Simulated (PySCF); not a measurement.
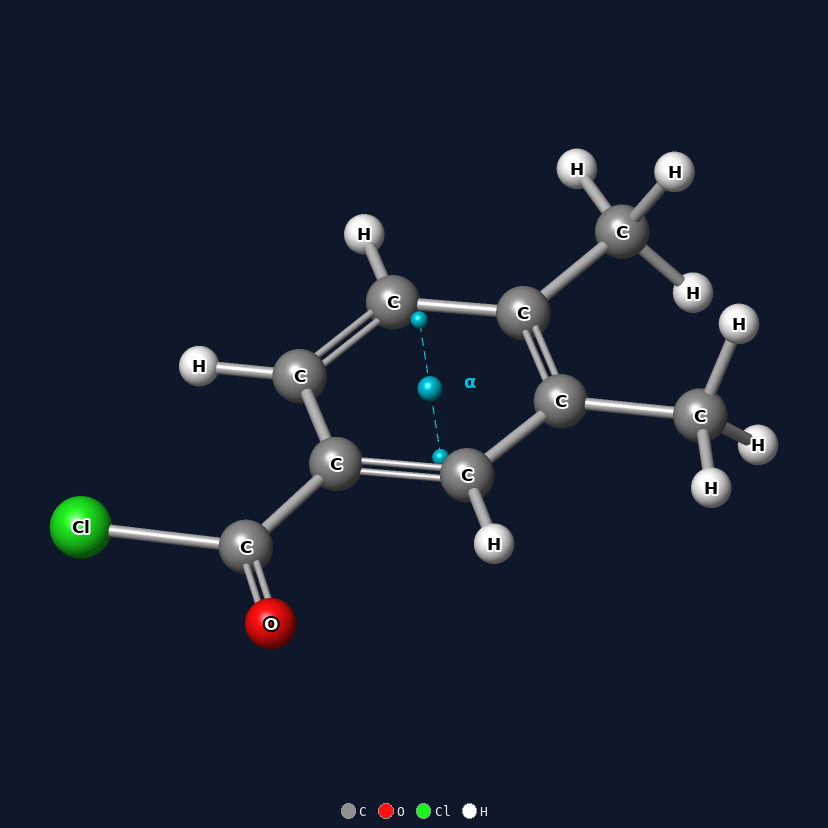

The small points mark where nucleus-independent chemical shifts (NICS) were computed: at the centre of each lettered ring and 1 Å above and below it. The geometry was computed by an optimisation with GFN2-xTB. No frequency run is at hand to confirm it as a minimum. Level of theory: GIAO PBE0/pcSseg-1 NMR shielding, non-relativistic, gas phase (PySCF 2.14.0).

Give NICS(0), NICS(1) and the out-of-plane component NICS(1)zz for each ring (means of the two sides).

```tsv
ring	members	NICS(0)	NICS(1)	NICS(1)zz
α	C6	−8.2	−11.1	−26.0
```

Values in ppm.

**What do the values say about the ring currents?**

Ring α: diatropic, as in an aromatic ring. NICS is one index among several.

Cost: the PBE0/pcSseg-1 NMR shielding run behind this (20 atoms in its input) needed 2.6 min on one thread (processor not recorded).
